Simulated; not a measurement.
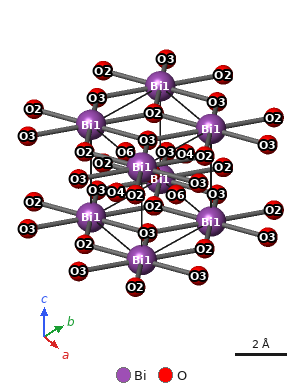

Solid BiO5 (a generated structure, set up in P6/mmm) (coarse preliminary run), before the relaxation. The picture is a ball-and-stick view of the cell of the calculation, seen from a free direction.

Level of theory: DFT PBE, scalar-relativistic, plane waves, PAW.

The input:
```yaml
crystal:
  lattice:
    - [4.80711422, 0.0, 0.0]
    - [-2.40355711, 4.16308304, 0.0]
    - [0.0, 0.0, 4.01278177]
  atoms:
    - { symbol: Bi, position: [0.0, 0.0, 0.0] }
    - { symbol: O, position: [0.33333333, 0.66666667, 0.0] }
    - { symbol: O, position: [0.66666667, 0.33333333, 0.0] }
    - { symbol: O, position: [0.5, 0.0, 0.5] }
    - { symbol: O, position: [0.5, 0.5, 0.5] }
    - { symbol: O, position: [0.0, 0.5, 0.5] }
basis:
  ecutwfc: 420
kpoints:
  mp_grid: { grid: [6, 6, 4] }
hamiltonian:
  xc: pbe
scf:
  occupations: { method: gaussian, width: 0.1 }
  lower_state_search: "off"
output:
  forces: true
  stress: true
  eigenvalues: true
relax:
  adjacent_minimum: "off"
  f_tol: 0.04
  max_steps: 70
  cell: { stress_tol: 0.4 }
```

Command:
```bash
dft run input.yaml --threads 1 --pin off --max-ram 2560MiB --backend cpu --events-out ev --progress --plain --runs-dir out
```

> Where does the relaxation end?

The atoms keep their places relative to the cell (all moves are under 0.005 Å). The volume changes by −4.7 %, with a = b 4.807 → 3.877 Å (−19.3 %), c 4.013 → 5.882 Å (+46.6 %). Among the contacts that change: Bi1–O2 2.775 → 2.238 Å. The space group stays P6/mmm (No. 191). The energy falls by 3.210 eV per cell of the calculation in 18 accepted moves (22 points after the start). All forces vanish by symmetry, so only the cell relaxes. The pressure goes from −19.26 to 0.11 GPa. The SCF was repeated 4 times at an unchanged geometry on a basis and grid sized afresh for the cell, which shifted the energy by 0.449 eV per cell of the calculation at most. The run took 68 s on 1 thread of Arm Neoverse V2 (shared host), peak memory 0.35 GiB.

History of the run:

```csv
step,"E − E(0), meV/atom","pressure, GPa","volume, Å³/atom",note
0,0.00,-19.26,13.384,
1,-178.60,-11.61,11.822,
2,-256.99,0.78,10.631,
3,-272.20,3.55,10.528,
4,-286.63,1.75,10.786,
5,-303.07,0.37,10.960,
6,-323.67,-1.07,11.018,
7,-353.55,-2.50,10.943,
8,-355.40,0.69,10.734,
9,-361.28,4.43,10.493,
10,-364.54,-0.52,10.783,
11,-364.79,0.01,10.751,
12,-439.70,6.07,10.751,"same geometry, new basis"
13,-476.93,4.17,11.097,
14,-494.46,1.61,11.504,
15,-496.70,0.16,11.775,
16,-519.83,2.56,11.775,"same geometry, new basis"
17,-525.64,1.05,12.163,
18,-525.23,0.17,12.474,
19,-533.44,0.58,12.474,"same geometry, new basis"
20,-533.21,0.16,12.679,
21,-532.71,0.01,12.761,
22,-534.99,0.11,12.761,"same geometry, new basis"
```

The structure at the end:

```xyz
6
Lattice="3.8772 0.0000 0.0000 -1.9386 3.3577 0.0000 0.0000 0.0000 5.8815" Properties=species:S:1:pos:R:3 pbc="T T T"
Bi    0.0000    0.0000    5.8815
O     0.0000    2.2385    5.8815
O     1.9386    1.1192    5.8815
O     1.9386    0.0000    2.9408
O     0.9693    1.6789    2.9408
O    -0.9693    1.6789    2.9408
```

The end point in the same view:

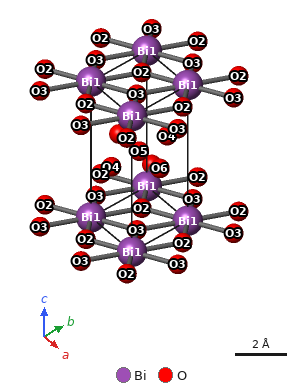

Limits of the set-up: the k-point mesh may be coarse for a cell with partly filled bands; an odd number of electrons was run without spin polarisation, which fails if the electron would localise; without a dispersion correction the spacing of layers or molecules that only dispersion holds together is unreliable.
